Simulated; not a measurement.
# ZrGeTe3 (built on the sites of a database entry of ZrPbO3): a soft mode frozen in, part 2 of 2

Which phase does ZrGeTe3 (built on the sites of a database entry of ZrPbO3) fall into along its unstable mode, and how much energy does it gain?

DFT PBEsol, scalar-relativistic, plane waves, PAW.

So far, highest frequency on the path or at a solved wavevector (cm⁻¹): step 2 (phonons on a q mesh) 222. Also lowest frequency on the path (cm⁻¹): step 2 -122.

The structure was built from a prototype and need not be the compound's stable phase.

### Step 5. Energy along the mode, all amplitudes (two of the runs are shown above)

An imaginary frequency means negative curvature, so the energy should fall and then rise again as anharmonic terms take over.

This step gave:

- depth at the lowest point sampled: 152.9 meV/atom
- largest atomic shift at that point: 0.6 Å

Table of energy from the parent by largest atomic shift:

```
largest atomic shift (Å)  energy from the parent (meV/atom)
                   0.000                                  0
                   0.040                             -0.814
                   0.080                              -3.26
                   0.140                              -10.0
                   0.220                              -24.5
                   0.320                              -50.3
                   0.450                              -93.7
                   0.600                               -153
```

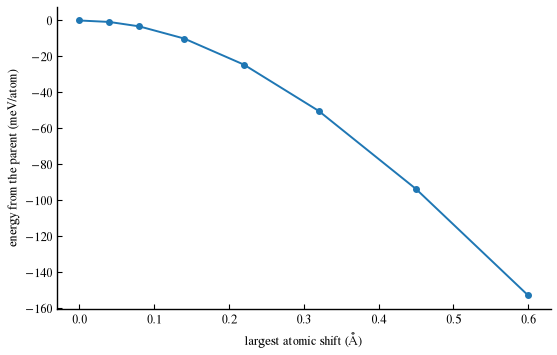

Energy from the parent against largest atomic shift.

Displacement at unit largest shift by atom:

```
atom  x (Å)   y (Å)   z (Å)   size
 Zr1  0.000   0.089   0.089  0.126
 Zr2  0.000  -0.089  -0.089  0.126
 Ge3  0.000  -0.707  -0.707  1.000
 Ge4  0.000   0.707   0.707  1.000
 Te5  0.000   0.294   0.294  0.416
 Te6  0.000  -0.294  -0.294  0.416
 Te7  0.000   0.000   0.000  0.000
 Te8  0.000   0.000   0.000  0.000
 Te9  0.000   0.000   0.000  0.000
Te10  0.000   0.000   0.000  0.000
```

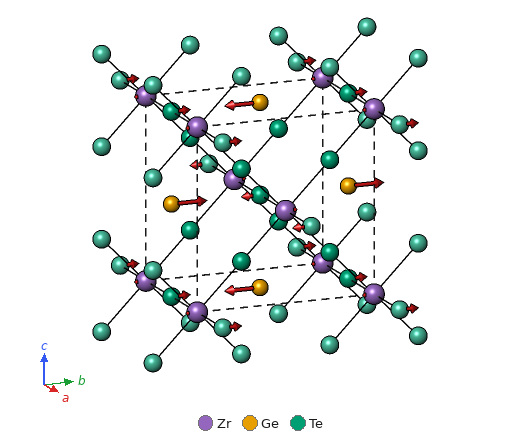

Displacement at unit largest shift as arrows, the longest 1.000 Å. Some periodic images of atoms are drawn too.

The lowest of the steps tried is the last one, at 0.6 Å, 153 meV/atom below the parent; the bottom of the well need not coincide with a step.

### Step 6. Relaxing from the distorted cell

Starting from the lowest point found, all atoms and the cell are let go, so that strain and other modes of the same symmetry can join in.

The input, input.yaml:

```yaml
crystal:
  lattice:
    - [-5.4945053089, 0.0, 0.0]
    - [0.0, -5.4945053089, -5.4945053089]
    - [0.0, -5.4945053089, 5.4945053089]
  atoms:
    - { symbol: Zr, position: [1.0, 0.9902316725, 0.0] }
    - { symbol: Zr, position: [1.0, 0.5097683275, 0.5] }
    - { symbol: Ge, position: [0.5, 0.0772160631, 0.5] }
    - { symbol: Ge, position: [0.5, 0.4227839369, 0.0] }
    - { symbol: Te, position: [0.5, 0.4679158705, 0.5] }
    - { symbol: Te, position: [0.5, 0.0320841295, 0.0] }
    - { symbol: Te, position: [0.0, 0.25, 0.75] }
    - { symbol: Te, position: [0.0, 0.75, 0.25] }
    - { symbol: Te, position: [1.0, 0.75, 0.75] }
    - { symbol: Te, position: [1.0, 0.25, 0.25] }
kpoints:
  mp_grid: { grid: [6, 4, 4] }
hamiltonian:
  xc: pbesol
scf:
  occupations: { method: methfessel_paxton, width: 0.15 }
output:
  forces: true
  stress: true
  eigenvalues: true
relax:
  adjacent_minimum: "off"
  f_tol: 0.002
  max_steps: 120
  cell: { stress_tol: 0.03 }
```

Started as:

```bash
dft run input.yaml --threads 8 --pin off --max-ram 14336MiB --backend cpu --events-out ev --progress --plain --runs-dir out
```

Numbers of over 12 decimals in the logs are rounded to 6 here.

The program printed:

```text
[...]
Crystal: 10 atoms, lattice volume = 331.754 Å³
Basis set: ecut = 420 eV, 6455 PW (Γ), exchange–correlation on 80×108×108 points (8 copies of the dense FFT grid, shifted against one another)
Bands: 89, of which v1, the nominal top of the filled ones, is band 74 counted from 1 (73 counted from 0)
Symmetry: 8 space group operations
[...]
k-points: 36 of 96
[...]
SCF iter   1: F=—  HF=-58173.221340 eV  |F-HF|=—  |Δ(HF+E_count)|=         —  Δρ=2.78e-3  dr2=2.13e-2  ethr=1.77e-3  ⟨swp⟩=6.6  Hψ=12783  notcnv=0
[...]
SCF iter   7: F=-58173.216017 eV  HF=-58173.216017 eV  |F-HF|=2.97e-8  |Δ(HF+E_count)|=   6.75e-9  S|Δr|=    0.00e0  Δρ=3.21e-6  dr2=6.19e-8  ethr=6.76e-11  ⟨swp⟩=8.5  Hψ=17808  notcnv=0
SCF 1 converged in 7 iterations: F = -58173.216017 eV  dr2 = 6.19e-8
[...]
relax step   1: F+E_penalty+E_count = -58173.21601743 eV  Δ(F+E_penalty+E_count) = +0.000e0 eV  max|allowed force component| = 1.094e0 eV/Å  Δτ_max = 0.0000 Å  P = +0.611 GPa  Ω = 331.754 Å³  (7 SCF iters, dr2 threshold 1.00e-7 eV, accepted)
Crystal: 10 atoms, lattice volume = 340.828 Å³
Basis set: ecut = 420 eV, 6647 PW (Γ), exchange–correlation on 80×108×108 points (8 copies of the dense FFT grid, shifted against one another)
[...]
SCF iter   7: F=-58173.930743 eV  HF=-58173.930743 eV  |F-HF|=7.54e-8  |Δ(HF+E_count)|=   2.82e-9  S|Δr|=    0.00e0  Δρ=6.47e-6  dr2=1.86e-7  ethr=6.76e-10  ⟨swp⟩=10.3  Hψ=14213  notcnv=0
SCF 2 converged in 7 iterations: F = -58173.930743 eV  dr2 = 1.86e-7
relax step   2: F+E_penalty+E_count = -58173.93074339 eV  Δ(F+E_penalty+E_count) = -7.147e-1 eV  max|allowed force component| = 8.699e-1 eV/Å  Δτ_max = 0.1946 Å  P = -0.064 GPa  Ω = 340.828 Å³  energy of the carried Pulay correction = -1.295e-3 eV  (7 SCF iters, dr2 threshold 1.00e-6 eV, accepted)
Crystal: 10 atoms, lattice volume = 341.338 Å³
Basis set: ecut = 420 eV, 6665 PW (Γ), exchange–correlation on 80×108×108 points (8 copies of the dense FFT grid, shifted against one another)
[...]
SCF iter   7: F=-58174.257194 eV  HF=-58174.257194 eV  |F-HF|=4.89e-8  |Δ(HF+E_count)|=   2.70e-7  S|Δr|=    0.00e0  Δρ=4.37e-6  dr2=9.36e-8  ethr=6.76e-10  ⟨swp⟩=7.8  Hψ=13364  notcnv=0
SCF 3 converged in 7 iterations: F = -58174.257194 eV  dr2 = 9.36e-8
relax step   3: F+E_penalty+E_count = -58174.25719390 eV  Δ(F+E_penalty+E_count) = -3.265e-1 eV  max|allowed force component| = 4.566e-1 eV/Å  Δτ_max = 0.1948 Å  P = +1.165 GPa  Ω = 341.338 Å³  energy of the carried Pulay correction = -1.367e-3 eV  (7 SCF iters, dr2 threshold 1.00e-6 eV, accepted)
[... from here on, the SCF cycles and remarks between the steps are left out ...]
relax step   4: F+E_penalty+E_count = -58174.59966012 eV  Δ(F+E_penalty+E_count) = -3.425e-1 eV  max|allowed force component| = 2.221e-1 eV/Å  Δτ_max = 0.1954 Å  P = +0.096 GPa  Ω = 349.821 Å³  energy of the carried Pulay correction = -2.545e-3 eV  (6 SCF iters, dr2 threshold 1.00e-6 eV, accepted)
relax step   5: F+E_penalty+E_count = -58174.80902993 eV  Δ(F+E_penalty+E_count) = -2.094e-1 eV  max|allowed force component| = 2.037e-1 eV/Å  Δτ_max = 0.1906 Å  P = +0.246 GPa  Ω = 351.136 Å³  energy of the carried Pulay correction = -2.725e-3 eV  (6 SCF iters, dr2 threshold 1.00e-6 eV, accepted)
relax step   6: F+E_penalty+E_count = -58174.95578042 eV  Δ(F+E_penalty+E_count) = -1.468e-1 eV  max|allowed force component| = 1.273e-1 eV/Å  Δτ_max = 0.1950 Å  P = -0.132 GPa  Ω = 353.337 Å³  energy of the carried Pulay correction = -3.024e-3 eV  (6 SCF iters, dr2 threshold 1.00e-6 eV, accepted)
relax step   7: F+E_penalty+E_count = -58175.00937626 eV  Δ(F+E_penalty+E_count) = -5.360e-2 eV  max|allowed force component| = 4.778e-2 eV/Å  Δτ_max = 0.1932 Å  P = -0.194 GPa  Ω = 353.489 Å³  energy of the carried Pulay correction = -3.045e-3 eV  (6 SCF iters, dr2 threshold 1.00e-6 eV, accepted)
relax step   8: F+E_penalty+E_count = -58175.02889315 eV  Δ(F+E_penalty+E_count) = -1.952e-2 eV  max|allowed force component| = 6.843e-2 eV/Å  Δτ_max = 0.0639 Å  P = +0.004 GPa  Ω = 349.030 Å³  energy of the carried Pulay correction = -2.436e-3 eV  (6 SCF iters, dr2 threshold 7.68e-7 eV, accepted)
relax step   9: F+E_penalty+E_count = -58175.05580228 eV  Δ(F+E_penalty+E_count) = -2.691e-2 eV  max|allowed force component| = 2.168e-1 eV/Å  Δτ_max = 0.0859 Å  P = +0.234 GPa  Ω = 343.210 Å³  energy of the carried Pulay correction = -1.629e-3 eV  (7 SCF iters, dr2 threshold 2.93e-7 eV, accepted)
relax step  10: F+E_penalty+E_count = -58175.08706857 eV  Δ(F+E_penalty+E_count) = -3.127e-2 eV  max|allowed force component| = 6.179e-2 eV/Å  Δτ_max = 0.0842 Å  P = +0.232 GPa  Ω = 345.311 Å³  energy of the carried Pulay correction = -1.922e-3 eV  (6 SCF iters, dr2 threshold 1.00e-6 eV, accepted)
relax step  11: F+E_penalty+E_count = -58175.04498765 eV  Δ(F+E_penalty+E_count) = +4.208e-2 eV  max|allowed force component| = 8.775e-2 eV/Å  Δτ_max = 0.0884 Å  P = -1.096 GPa  Ω = 354.689 Å³  energy of the carried Pulay correction = -3.208e-3 eV  (6 SCF iters, dr2 threshold 7.25e-7 eV, rejected (line search))
relax step  12: F+E_penalty+E_count = -58175.10116213 eV  Δ(F+E_penalty+E_count) = -1.409e-2 eV  max|allowed force component| = 5.247e-2 eV/Å  Δτ_max = 0.0578 Å  P = +0.095 GPa  Ω = 346.748 Å³  energy of the carried Pulay correction = -2.121e-3 eV  (10 SCF iters, accepted)
relax step  13: F+E_penalty+E_count = -58175.10175836 eV  Δ(F+E_penalty+E_count) = -5.962e-4 eV  max|allowed force component| = 7.433e-3 eV/Å  Δτ_max = 0.0206 Å  P = +0.010 GPa  Ω = 347.173 Å³  energy of the carried Pulay correction = -2.180e-3 eV  (5 SCF iters, dr2 threshold 1.72e-7 eV, accepted)
relax step  14: F+E_penalty+E_count = -58175.10168236 eV  Δ(F+E_penalty+E_count) = +7.600e-5 eV  max|allowed force component| = 9.602e-3 eV/Å  Δτ_max = 0.0064 Å  P = -0.060 GPa  Ω = 347.588 Å³  energy of the carried Pulay correction = -2.237e-3 eV  (6 SCF iters, dr2 threshold 5.13e-9 eV, rejected (line search))
relax step  15: F+E_penalty+E_count = -58175.10188112 eV  Δ(F+E_penalty+E_count) = -1.228e-4 eV  max|allowed force component| = 3.321e-3 eV/Å  Δτ_max = 0.0035 Å  P = +0.003 GPa  Ω = 347.189 Å³  energy of the carried Pulay correction = -2.183e-3 eV  (8 SCF iters, accepted)
relax step  16: F+E_penalty+E_count = -58175.10193686 eV  Δ(F+E_penalty+E_count) = -5.574e-5 eV  max|allowed force component| = 1.320e-3 eV/Å  Δτ_max = 0.0056 Å  P = -0.000 GPa  Ω = 347.184 Å³  energy of the carried Pulay correction = -2.182e-3 eV  (6 SCF iters, dr2 threshold 6.89e-10 eV, accepted)
relax step  17: F+E_penalty+E_count = -58175.12522804 eV  Δ(F+E_penalty+E_count) = -2.329e-2 eV  max|allowed force component| = 4.459e-3 eV/Å  Δτ_max = 0.0000 Å  P = +0.125 GPa  Ω = 347.184 Å³  stress off target by 3.39e-1 GPa  SCF on the basis re-selected at this cell (its energy is not comparable with the rows above)  (9 SCF iters)
relax step  18: F+E_penalty+E_count = -58175.12855233 eV  Δ(F+E_penalty+E_count) = -3.324e-3 eV  max|allowed force component| = 8.882e-3 eV/Å  Δτ_max = 0.0164 Å  P = +0.024 GPa  Ω = 347.929 Å³  energy of the carried Pulay correction = -1.074e-4 eV  (5 SCF iters, dr2 threshold 2.87e-7 eV, accepted)
relax step  19: F+E_penalty+E_count = -58175.12875263 eV  Δ(F+E_penalty+E_count) = -2.003e-4 eV  max|allowed force component| = 8.667e-4 eV/Å  Δτ_max = 0.0025 Å  P = +0.003 GPa  Ω = 347.930 Å³  energy of the carried Pulay correction = -1.088e-4 eV  (5 SCF iters, dr2 threshold 2.33e-8 eV, accepted)
Basis set: ecut = 420 eV, 6787 PW (Γ), exchange–correlation on 80×128×96 points (8 copies of the dense FFT grid, shifted against one another)
[...]
SCF iter   7: F=-58175.128866 eV  HF=-58175.128866 eV  |F-HF|=1.46e-11  |Δ(HF+E_count)|=  1.46e-10  S|Δr|=    0.00e0  Δρ=2.83e-8  dr2=5.26e-12  ethr=1.00e-12  ⟨swp⟩=6.3  Hψ=12035  notcnv=0
SCF 20 converged in 7 iterations: F = -58175.128866 eV  dr2 = 5.26e-12
relax step  20: F+E_penalty+E_count = -58175.12886557 eV  Δ(F+E_penalty+E_count) = -1.129e-4 eV  max|allowed force component| = 8.636e-4 eV/Å  Δτ_max = 0.0000 Å  P = +0.003 GPa  Ω = 347.930 Å³  stress off target by 9.98e-3 GPa  SCF on the basis re-selected at this cell (its energy is not comparable with the rows above)  (7 SCF iters)
[...]
SCF converged after 7 iterations
[...]
Free energy (F): -58175.128866 eV
[...]
Internal energy: -58175.136675 eV  (E = F + TS)
E sigma→0 (E₀):  -58175.130818 eV
Entropy (-TS):   0.007809 eV (0.781 meV/atom)
Fermi energy:    7.209221 eV
Step filling:    the computed levels leave a gap of 0.0360 eV = 0.2 smearing widths at the electron count; against every level under it full and every level over it empty, smearing changes F+E_penalty+E_count by +2.846 meV and its σ→0 estimate by +0.894 meV
[...]
--- Forces (eV/Å), atoms counted from 1 ---
  atom   1  Zr     0.00000000     0.00054695     0.00054695
  atom   2  Zr    -0.00000000    -0.00054695    -0.00054695
  atom   3  Ge    -0.00000000     0.00066984     0.00066984
  atom   4  Ge     0.00000000    -0.00066984    -0.00066984
  atom   5  Te    -0.00000000    -0.00086363    -0.00086363
  atom   6  Te     0.00000000     0.00086363     0.00086363
  atom   7  Te    -0.00000000     0.00000000     0.00000000
  atom   8  Te    -0.00000000    -0.00000000     0.00000000
  atom   9  Te     0.00000000     0.00000000     0.00000000
  atom  10  Te    -0.00000000     0.00000000    -0.00000000
  max |Σ_I F_I| component: 1.08e-19 eV/Å
--- Stress (GPa, compression-positive) ---
       -0.000126       0.000000      -0.000000
        0.000000       0.004638       0.005339
       -0.000000       0.005339       0.004638
  P = ⅓ Tr σ = 0.0030 GPa (0.030 kbar)
--- Band table (eV; the first three rows and the last of 36) ---
  k-point 0: bands = [... 70 lower, 6.2199, 6.4282, 6.5368, 6.8302, 7.0537, 7.2785, 7.8561, 8.1180, ... 11 higher]
  k-point 1: bands = [... 70 lower, 6.0905, 6.2094, 6.3891, 7.0639, 7.0974, 7.2600, 7.5110, 8.0840, ... 11 higher]
  k-point 2: bands = [... 70 lower, 5.8393, 5.8393, 6.1701, 6.1701, 7.8225, 7.8225, 8.0075, 8.0075, ... 11 higher]
  k-point 35: bands = [... 70 lower, 5.3916, 5.3916, 6.8574, 6.8574, 8.2446, 8.2446, 8.5391, 8.5391, ... 11 higher]
--- Relaxed structure (18 steps of the walk, 16 accepted, 2 SCFs on fresh bases) ---
  F+E_penalty+E_count = -58175.12886557 eV   max|allowed force component| = 8.636e-4 eV/Å   (the final SCF, on the basis selected at the relaxed cell)
  cell:  # Å, volume = 347.9304 Å³
    - [-5.596986, 0, 0]
    - [0, -6.399381, -6.399381]
    - [0, -4.857023, 4.857023]
  atoms:
    - { symbol: Zr, position: [1.0, 0.985185, 0.0] }
    - { symbol: Zr, position: [1.0, 0.514815, 0.500000] }
    - { symbol: Ge, position: [0.5, 0.231727, 0.500000] }
    - { symbol: Ge, position: [0.5, 0.268273, 0.0] }
    - { symbol: Te, position: [0.5, 0.522373, 0.500000] }
    - { symbol: Te, position: [0.5, -0.022373, 0.0] }
    - { symbol: Te, position: [0, 0.250000, 0.750000] }
    - { symbol: Te, position: [0, 0.75, 0.25] }
    - { symbol: Te, position: [1.0, 0.75, 0.750000] }
    - { symbol: Te, position: [1.0, 0.25, 0.250000] }
```

Wall time 3.2 min (8 threads of Arm Neoverse V2, shared host); peak memory 2.1 GiB.

Step by step:

```
step  energy less that of the first step (eV)  largest force component (eV/Å)  pressure (GPa)  volume (Å³)
   1                                   0.0000                          1.0939            0.61       331.75
   2                                  -0.7147                          0.8699           -0.06       340.83
   3                                  -1.0412                          0.4566            1.17       341.34
   4                                  -1.3836                          0.2221            0.10       349.82
   5                                  -1.5930                          0.2037            0.25       351.14
   6                                  -1.7398                          0.1273           -0.13       353.34
   7                                  -1.7934                          0.0478           -0.19       353.49
   8                                  -1.8129                          0.0684            0.00       349.03
   9                                  -1.8398                          0.2168            0.23       343.21
  10                                  -1.8711                          0.0618            0.23       345.31
  11                                  -1.8290                          0.0878           -1.10       354.69
  12                                  -1.8851                          0.0525            0.09       346.75
  13                                  -1.8857                          0.0074            0.01       347.17
  14                                  -1.8857                          0.0096           -0.06       347.59
  15                                  -1.8859                          0.0033            0.00       347.19
  16                                  -1.8859                          0.0013            0.00       347.18
 17*                                  -1.9092                          0.0045            0.12       347.18
  18                                  -1.9125                          0.0089            0.02       347.93
  19                                  -1.9127                          0.0009            0.00       347.93
 20*                                  -1.9128                          0.0009            0.00       347.93
```

Relaxation steps marked * repeat the geometry before them on a plane-wave basis chosen anew for their cell, so energy and pressure can jump there. Relaxation steps 11, 14 were tried and not accepted.

Forces are held to the 8 operations that the run works with; a distortion that breaks them can't arise in this run.

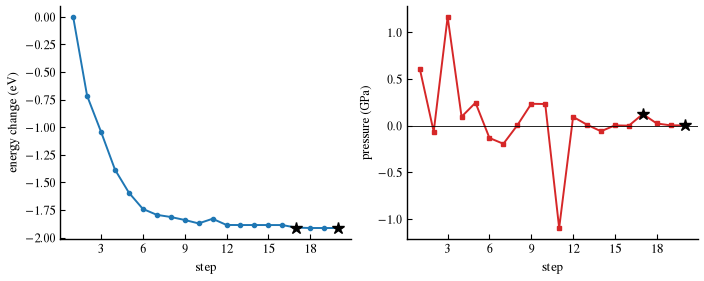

Energy and pressure along the relaxation. Stars mark steps on a basis chosen anew.

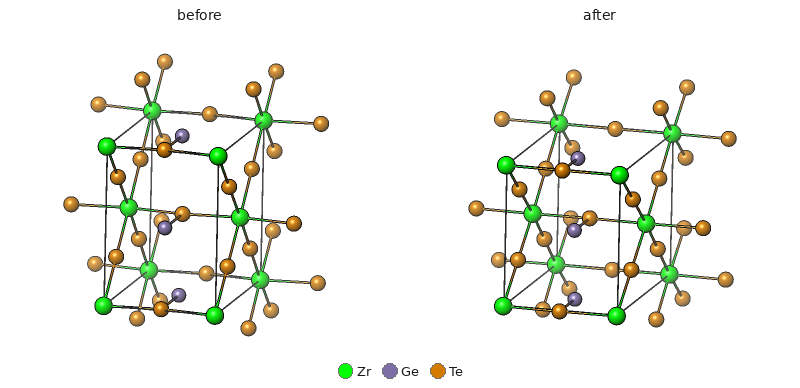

The structure before and after the relaxation, drawn at the same scale.

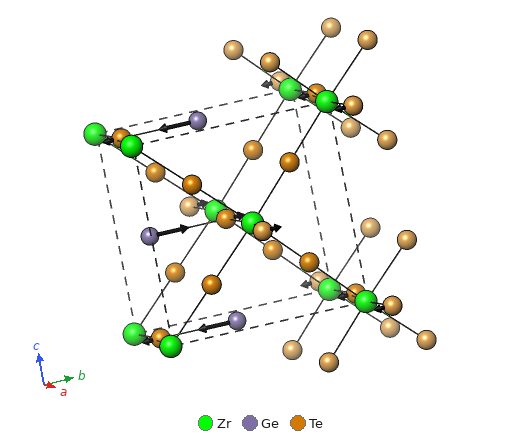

Displacements in the relaxation, scaled, measured against the changing cell; the longest in the cell stands for 1.40 Å. Some periodic images of atoms are drawn too.

```
     cell as run  before  after   change
           a (Å)   5.495  5.597   +1.9 %
           b (Å)   7.770  9.050  +16.5 %
           c (Å)   7.770  6.869  -11.6 %
volume (Å³/atom)   33.18  34.79   +4.9 %
```

The atoms that moved most (Å, as changes of fractional coordinates times the final cell):

```
atom     dx      dy      dz  length
 Ge4  0.000   0.989   0.989   1.398
 Ge3  0.000  -0.989  -0.989   1.398
 Te5  0.000  -0.348  -0.348   0.493
 Te6  0.000   0.348   0.348   0.493
 Zr2  0.000  -0.032  -0.032   0.046
 Zr1  0.000   0.032   0.032   0.046
```

Final coordinates:

```xyz
10
Lattice="-5.5970 0.0000 0.0000 0.0000 -6.3994 -6.3994 0.0000 -4.8570 4.8570" Properties=species:S:1:pos:R:3 pbc="T T T"
Zr   -5.5970   -6.3046   -6.3046
Zr   -5.5970   -5.7230   -0.8660
Ge   -2.7985   -3.9114    0.9456
Ge   -2.7985   -1.7168   -1.7168
Te   -2.7985   -5.7714   -0.9144
Te   -2.7985    0.1432    0.1432
Te    0.0000   -5.2426    2.0429
Te    0.0000   -6.0138   -3.5853
Te   -5.5970   -8.4423   -1.1568
Te   -5.5970   -2.8141   -0.3856
```

This step gave:

- pressure: 0.003050 GPa
- volume per atom: 34.79 Å³

The distorted start has space group Pmma; the relaxation ends in Pmma.

### Step 7. Results

```
unstable mode of the parent                                                      : q = (0, -0.5, -0.5), 122i cm⁻¹
depth at the lowest point sampled                                                : 153 meV/atom
largest atomic shift at that point                                               : 0.6 Å
space group reached (within 0.01 Å)                                              : Pmma
energy gained over the parent (first relaxation, on the mesh of the frozen mode) : 344 meV/atom
volume per atom, phase reached                                                   : 34.8 Å³
```

In words: Along this mode the structure falls into Pmma, 344 meV/atom below the parent. At the parent's cell the well is 152.9 meV/atom deep on the steps tried, with its lowest point at a shift of 0.6 Å. That is the last step tried, so the steps alone don't bracket the bottom of the well. Relaxing atoms and cell changes the gain by +191.56 meV/atom against the lowest step (energies at zero smearing). The modes of the phase reached were not computed on this path. Of the 6 patterns followed to their end from this parent, this one ends 124 meV/atom above the lowest, R3m. Each path keeps the symmetry of its pattern, so a lower phase may lie along a pattern not tried. With no gap, or one that is small against the smearing, the frequencies hang on the k mesh and the smearing, most of all near Kohn anomalies. Spin-orbit coupling is left out, which can matter for the heavy elements here. A phonon run warned that its eigensolver left some bands unconverged in a pass. The starting cell was built on a prototype and not taken from a measurement, so the phase need not exist.

[Logs are printed without paths, hosts, clocks, repeated set-up lines and the standing remarks that a program may print on its own settings, such as how far it seeks lower states.]

[Hosts, paths, dates, database ids (printed as entryN), source tags and the programs' standing remarks are cut or masked in the printed files.]
